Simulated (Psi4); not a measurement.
**Frequency calculation of F₂ (part 1 of 4)**

The run: frequency calculation of F₂. Method and program: TPSS/cc-pVTZ, RKS (Psi4 1.11).

The geometry was optimised with TPSS/cc-pVTZ.

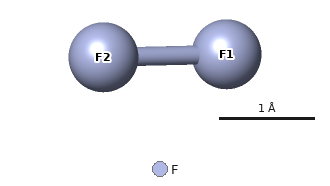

**Figure 1.** The structure (ball-and-stick view, seen at a tilt; atoms are numbered from 1 in the order of the input).

### Input file (job.py)
```python
import psi4

psi4.set_memory('1600 MB')
psi4.set_num_threads(1)
psi4.core.set_output_file('f2.out', False)

mol = psi4.geometry("""
F     -0.600768     0.218536    -0.303522
F      0.600768    -0.218536     0.303522
symmetry c1
""")

options = {'basis': 'cc-pVTZ', 'puream': True, 'scf_type': 'df', 'dft_radial_points': 99, 'dft_spherical_points': 590, 'df_basis_scf': 'cc-pvdz-jkfit', 'rotational_symmetry_number': 2}
psi4.set_options(options)

E = psi4.frequency("tpss")
print(f'tpss energy: {E:.10f} Eh')
for k in ('ZPVE', 'ENTHALPY', 'GIBBS FREE ENERGY'):
    print(f'{k}: {psi4.variable(k):.8f} Eh')
for k, v in sorted(psi4.core.scalar_variables().items()):
    print(f'{k:45s} {v:18.10f}')
```

Machine: 1 thread of AMD EPYC (Zen 3), 192 GiB of memory available, shared host.

Launch command:
```bash
python job.py
```

### Log
```
Psi4 1.11 release

gradient() will perform analytic gradient computation.

   => Loading Basis Set <=

    Name: CC-PVTZ
    Role: ORBITAL
    Keyword: BASIS

         ---------------------------------------------------------
                                   SCF
                              RKS Reference
                        1 Threads,   1525 MiB Core
         ---------------------------------------------------------

  ==> Geometry <==

    Molecular point group: c1
    Full point group: D_inf_h

    Geometry (in Bohr), charge = 0, multiplicity = 1:

       Center              X                  Y                   Z               Mass
    ------------   -----------------  -----------------  -----------------  -----------------
         F           -1.337314435232    -0.000000000000     0.000000000000    18.998403162730
         F            1.337314435232     0.000000000000    -0.000000000000    18.998403162730

  Running in c1 symmetry.

  Rotational constants: A = ************  B =      0.88589  C =      0.88589 [cm^-1]
  Rotational constants: A = ************  B =  26558.33065  C =  26558.33065 [MHz]
  Nuclear repulsion =   30.284575514182688

  Charge       = 0
  Multiplicity = 1
  Electrons    = 18
  Nalpha       = 9
  Nbeta        = 9

  ==> Algorithm <==

  SCF Algorithm Type is DF.
  DIIS enabled.
  MOM disabled.
  Fractional occupation disabled.
  Guess Type is SAD.
  Energy threshold   = 1.00e-08
  Density threshold  = 1.00e-08
  Integral threshold = 1.00e-12

  ==> Primary Basis <==

  Basis Set: CC-PVTZ
    Blend: CC-PVTZ
    Number of shells: 20
    Number of basis functions: 60
    Number of Cartesian functions: 70
    Spherical Harmonics?: true
    Max angular momentum: 3

  ==> DFT Potential <==

   => LibXC <=

    Version 7.1.2

   => Composite Functional: TPSS <=

    TPSS Meta-GGA XC Functional

    Deriv               =              1
    GGA                 =           TRUE
    Meta                =           TRUE

    Exchange Hybrid     =          FALSE
    MP2 Hybrid          =          FALSE

   => Exchange Functionals <=

    1.0000   XC_MGGA_X_TPSS

   => Correlation Functionals <=

    1.0000   XC_MGGA_C_TPSS

   => LibXC Density Thresholds  <==

    XC_MGGA_C_TPSS:  1.00E-15
    XC_MGGA_X_TPSS:  1.00E-15

   => Molecular Quadrature <=

    Radial Scheme          =       TREUTLER
    Pruning Scheme         =           NONE
    Nuclear Scheme         =       TREUTLER

    Blocking Scheme        =         OCTREE
    BS radius alpha        =              1
    Pruning alpha          =              1
    Radial Points          =             99
    Spherical Points       =            590
    Total Points           =         110180
    Total Blocks           =            900
    Max Points             =            256
    Max Functions          =             60
    Weights Tolerance      =       1.00E-15

   => Loading Basis Set <=

    Name: CC-PVDZ-JKFIT
    Role: JKFIT
    Keyword: DF_BASIS_SCF

  ==> Integral Setup <==

  DFHelper Memory: AOs need 0.004 GiB; user supplied 0.676 GiB.
  SCF_SUBTYPE=INCORE selected. In-core MEM_DF algorithm will be used.
  Using in-core AOs.

  ==> MemDFJK: Density-Fitted J/K Matrices <==

    J tasked:                   Yes
    K tasked:                    No
    wK tasked:                   No
    Memory [MiB]:               692
    Algorithm:                 Core
    Schwarz Cutoff:           1E-12
    Mask sparsity (%):       0.0000
    Fitting Condition:        1E-10

   => Auxiliary Basis Set <=

  Basis Set: CC-PVDZ-JKFIT
    Blend: CC-PVDZ-JKFIT
    Number of shells: 48
    Number of basis functions: 140
    Number of Cartesian functions: 162
    Spherical Harmonics?: true
    Max angular momentum: 3

  Cached 100.0% of DFT collocation blocks in 0.441 [GiB].

  Minimum eigenvalue in the overlap matrix is 1.5454376460E-02.
  Reciprocal condition number of the overlap matrix is 4.8281225685E-03.
    Using symmetric orthogonalization.

  ==> Pre-Iterations <==

  SCF Guess: Superposition of Atomic Densities via on-the-fly atomic UHF (no occupation information).

   -------------------------
    Irrep   Nso     Nmo
   -------------------------
     A         60      60
   -------------------------
    Total      60      60
   -------------------------

  ==> Iterations <==

                           Total Energy        Delta E     RMS |[F,P]|

   @DF-RKS iter SAD:  -199.35488316718036   -1.99355e+02   0.00000e+00
   @DF-RKS iter   1:  -199.59660621852038   -2.41723e-01   3.68771e-03 DIIS/ADIIS
   @DF-RKS iter   2:  -199.60179251690616   -5.18630e-03   2.51401e-03 DIIS/ADIIS
   @DF-RKS iter   3:  -199.60708167827187   -5.28916e-03   4.11049e-04 DIIS/ADIIS
   @DF-RKS iter   4:  -199.60721729047427   -1.35612e-04   1.28143e-04 DIIS/ADIIS
   @DF-RKS iter   5:  -199.60723323396712   -1.59435e-05   1.45436e-06 DIIS
   @DF-RKS iter   6:  -199.60723323608514   -2.11801e-09   7.61583e-08 DIIS
   @DF-RKS iter   7:  -199.60723323609153   -6.39488e-12   3.05264e-09 DIIS
  Energy and wave function converged.

  ==> Post-Iterations <==

   Electrons on quadrature grid:
      Ntotal   =   18.0000000577 ; deviation = 5.767e-08

    Orbital Energies [Eh]
    ---------------------

    Doubly Occupied:

       1A    -24.509689     2A    -24.509681     3A     -1.261189
       4A     -1.034113     5A     -0.556042     6A     -0.469731
       7A     -0.469731     8A     -0.345647     9A     -0.345647

    Virtual:

      10A     -0.196550    11A      0.595233    12A      0.638012
      13A      0.638012    14A      0.737109    15A      0.769537
      16A      0.769537    17A      0.882406    18A      1.417382
      19A      1.553469    20A      1.553469    21A      1.756554
      22A      1.756554    23A      1.962920    24A      1.974053
      25A      1.974053    26A      2.427066    27A      2.427066
      28A      2.907957    29A      4.178186    30A      4.316834
      31A      4.316834    32A      4.481678    33A      4.481678
      34A      5.088345    35A      6.380123    36A      6.380123
      37A      6.391965    38A      6.640581    39A      6.640583
      40A      6.807716    41A      6.807716    42A      6.833735
      43A      6.833735    44A      6.908620    45A      6.908621
      46A      7.221736    47A      7.221736    48A      7.515244
      49A      8.037347    50A      8.037347    51A      8.059331
      52A      8.059335    53A      8.208843    54A      8.208847
      55A      8.274338    56A      8.710485    57A      8.710485
      58A      9.257549    59A      9.606166    60A     10.056950

    Final Occupation by Irrep:
              A
    DOCC [     9 ]
    NA   [     9 ]
    NB   [     9 ]

  @DF-RKS Final Energy:  -199.60723323609153

   => Energetics <=

    Nuclear Repulsion Energy =             30.2845755141826878
    One-Electron Energy =                -338.5775749116999691
    Two-Electron Energy =                 129.4743005779890836
    DFT Exchange-Correlation Energy =     -20.7885344165633370
    Empirical Dispersion Energy =           0.0000000000000000
    VV10 Nonlocal Energy =                  0.0000000000000000
    Total Energy =                       -199.6072332360915311

Computation Completed

Properties will be evaluated at   0.000000,   0.000000,   0.000000 [a0]

Properties computed using the SCF density matrix

 Multipole Moments:

 ------------------------------------------------------------------------------------
     Multipole            Electronic (a.u.)      Nuclear  (a.u.)        Total (a.u.)
 ------------------------------------------------------------------------------------

 L = 1.  Multiply by 2.5417464519 to convert [e a0] to [Debye]
 Dipole X            :         -0.0000000            0.0000000           -0.0000000
 Dipole Y            :          0.0000000            0.0000000            0.0000000
 Dipole Z            :         -0.0000000            0.0000000           -0.0000000
 Magnitude           :                                                    0.0000000

 ------------------------------------------------------------------------------------

	total time  =          6 seconds =       0.10 minutes

         ------------------------------------------------------------
                                   SCF GRAD
         ------------------------------------------------------------

  ==> Geometry <==

    Molecular point group: c1
    Full point group: D_inf_h

    Geometry (in Bohr), charge = 0, multiplicity = 1:

       Center              X                  Y                   Z               Mass
    ------------   -----------------  -----------------  -----------------  -----------------
         F           -1.337314435232    -0.000000000000     0.000000000000    18.998403162730
         F            1.337314435232     0.000000000000    -0.000000000000    18.998403162730

  Nuclear repulsion =   30.284575514182688

  ==> Basis Set <==

  Basis Set: CC-PVTZ
    Blend: CC-PVTZ
    Number of shells: 20
    Number of basis functions: 60
    Number of Cartesian functions: 70
    Spherical Harmonics?: true
    Max angular momentum: 3

  ==> DFJKGrad: Density-Fitted SCF Gradients <==

    Gradient:                    1
    J tasked:                  Yes
    K tasked:                   No
    wK tasked:                  No
    Integrals threads:           1
    Memory [MiB]:             1144
    Schwarz Cutoff:          1E-12
    Fitting Condition:       1E-10

   => Auxiliary Basis Set <=

  Basis Set: CC-PVDZ-JKFIT
    Blend: CC-PVDZ-JKFIT
    Number of shells: 48
    Number of basis functions: 140
    Number of Cartesian functions: 162
    Spherical Harmonics?: true
    Max angular momentum: 3

   => Molecular Quadrature <=

    Radial Scheme          =       TREUTLER
    Pruning Scheme         =           NONE
    Nuclear Scheme         =       TREUTLER

    Blocking Scheme        =         OCTREE
    BS radius alpha        =              1
    Pruning alpha          =              1
    Radial Points          =             99
    Spherical Points       =            590
    Total Points           =         110180
    Total Blocks           =            900
    Max Points             =            256
    Max Functions          =             60
    Weights Tolerance      =       1.00E-15

  -Total Gradient:
     Atom            X                  Y                   Z
    ------   -----------------  -----------------  -----------------
       1        0.000007466155     0.000000000000     0.000000000000
       2       -0.000007466155    -0.000000000000    -0.000000000000

	total time  =          1 seconds =       0.02 minutes

    Psi4 run time: 0:00:07.25

    -----------------------------------------------------------------------
                               Psi4 1.11 release

    h
    h
    h

    -----------------------------------------------------------------------

    Memory:     1.5 GiB
    Threads:    1
                ecpint, einsums, f̶o̶r̶t̶e̶, gauxc, gcp, g̶d̶m̶a̶, geometric, g̶p̶u̶_̶d̶f̶c̶c̶,
                i̶n̶t̶e̶g̶r̶a̶t̶o̶r̶x̶x̶, i̶p̶i̶, libefp, m̶d̶i̶, m̶p̶2̶d̶, m̶r̶c̶c̶, ooo,
                o̶p̶e̶n̶f̶e̶r̶m̶i̶o̶n̶p̶s̶i̶4̶, pcmsolver, p̶s̶i̶4̶f̶o̶c̶k̶c̶i̶, p̶s̶i̶x̶a̶s̶,
                p̶y̶e̶i̶n̶s̶u̶m̶s̶, r̶e̶s̶p̶, s̶i̶m̶i̶n̶t̶, s̶n̶s̶m̶p̶2̶,
                v̶2̶r̶d̶m̶_̶c̶a̶s̶s̶c̶f̶

gradient() will perform analytic gradient computation.

  ==> Geometry <==

    Molecular point group: c1
    Full point group: D_inf_h

    Geometry (in Bohr), charge = 0, multiplicity = 1:

       Center              X                  Y                   Z               Mass
    ------------   -----------------  -----------------  -----------------  -----------------
         F           -1.338125576424    -0.000000000000     0.000000000000    18.998403162730
         F            1.338125576424     0.000000000000    -0.000000000000    18.998403162730

  Running in c1 symmetry.

  Rotational constants: A = ************  B =      0.88482  C =      0.88482 [cm^-1]
  Rotational constants: A = ************  B =  26526.14230  C =  26526.14230 [MHz]
  Nuclear repulsion =   30.266217695514694

  Charge       = 0
  Multiplicity = 1
  Electrons    = 18
  Nalpha       = 9
  Nbeta        = 9

   => Auxiliary Basis Set <=

  Basis Set: CC-PVDZ-JKFIT
    Blend: CC-PVDZ-JKFIT
    Number of shells: 48
    Number of basis functions: 140
    Number of Cartesian functions: 162
    Spherical Harmonics?: true
    Max angular momentum: 3

  Cached 100.0% of DFT collocation blocks in 0.441 [GiB].

  Minimum eigenvalue in the overlap matrix is 1.5482327170E-02.
  Reciprocal condition number of the overlap matrix is 4.8386880710E-03.
    Using symmetric orthogonalization.

  ==> Iterations <==

                           Total Energy        Delta E     RMS |[F,P]|

   @DF-RKS iter SAD:  -199.35406594769697   -1.99354e+02   0.00000e+00
   @DF-RKS iter   1:  -199.59662810341311   -2.42562e-01   3.68368e-03 DIIS/ADIIS
   @DF-RKS iter   2:  -199.60180071745771   -5.17261e-03   2.51179e-03 DIIS/ADIIS
   @DF-RKS iter   3:  -199.60708134756860   -5.28063e-03   4.10872e-04 DIIS/ADIIS
   @DF-RKS iter   4:  -199.60721683570361   -1.35488e-04   1.28077e-04 DIIS/ADIIS
   @DF-RKS iter   5:  -199.60723276539451   -1.59297e-05   1.45290e-06 DIIS
   @DF-RKS iter   6:  -199.60723276750923   -2.11472e-09   7.60906e-08 DIIS
   @DF-RKS iter   7:  -199.60723276751563   -6.39488e-12   3.04791e-09 DIIS
  Energy and wave function converged.

  ==> Post-Iterations <==

   Electrons on quadrature grid:
      Ntotal   =   18.0000000583 ; deviation = 5.830e-08

    Final Occupation by Irrep:
              A
    DOCC [     9 ]
    NA   [     9 ]
    NB   [     9 ]

  @DF-RKS Final Energy:  -199.60723276751563

   => Energetics <=

    Nuclear Repulsion Energy =             30.2662176955146940
    One-Electron Energy =                -338.5416218963709980
    Two-Electron Energy =                 129.4562751090515178
    DFT Exchange-Correlation Energy =     -20.7881036757108397
    Empirical Dispersion Energy =           0.0000000000000000
    VV10 Nonlocal Energy =                  0.0000000000000000
    Total Energy =                       -199.6072327675156259

Computation Completed

Properties will be evaluated at   0.000000,   0.000000,   0.000000 [a0]

Properties computed using the SCF density matrix

 Multipole Moments:

 ------------------------------------------------------------------------------------
     Multipole            Electronic (a.u.)      Nuclear  (a.u.)        Total (a.u.)
 ------------------------------------------------------------------------------------

 L = 1.  Multiply by 2.5417464519 to convert [e a0] to [Debye]
 Dipole X            :          0.0000000            0.0000000            0.0000000
 Dipole Y            :          0.0000000            0.0000000            0.0000000
 Dipole Z            :          0.0000000            0.0000000            0.0000000
 Magnitude           :                                                    0.0000000

 ------------------------------------------------------------------------------------

	total time  =          6 seconds =       0.10 minutes

         ------------------------------------------------------------
                                   SCF GRAD
         ------------------------------------------------------------

  ==> Geometry <==

    Molecular point group: c1
    Full point group: D_inf_h

    Geometry (in Bohr), charge = 0, multiplicity = 1:

       Center              X                  Y                   Z               Mass
    ------------   -----------------  -----------------  -----------------  -----------------
         F           -1.338125576424    -0.000000000000     0.000000000000    18.998403162730
         F            1.338125576424     0.000000000000    -0.000000000000    18.998403162730

  Nuclear repulsion =   30.266217695514694

   => Molecular Quadrature <=

    Radial Scheme          =       TREUTLER
    Pruning Scheme         =           NONE
    Nuclear Scheme         =       TREUTLER

    Blocking Scheme        =         OCTREE
    BS radius alpha        =              1
    Pruning alpha          =              1
    Radial Points          =             99
    Spherical Points       =            590
    Total Points           =         110180
    Total Blocks           =            900
    Max Points             =            256
    Max Functions          =             60
    Weights Tolerance      =       1.00E-15

  -Total Gradient:
     Atom            X                  Y                   Z
    ------   -----------------  -----------------  -----------------
       1       -0.000586904586     0.000000000000     0.000000000000
       2        0.000586904586     0.000000000000     0.000000000000

	total time  =          1 seconds =       0.02 minutes

    Psi4 run time: 0:00:06.47

    -----------------------------------------------------------------------
                               Psi4 1.11 release

    h
    h
    h

    -----------------------------------------------------------------------
```

Timing: the Psi4 run behind this (2 atoms in its input) took 50 s (wall time) on one thread of AMD EPYC 7R43 (Zen 3). The machine was shared with other jobs, which can slow a run.
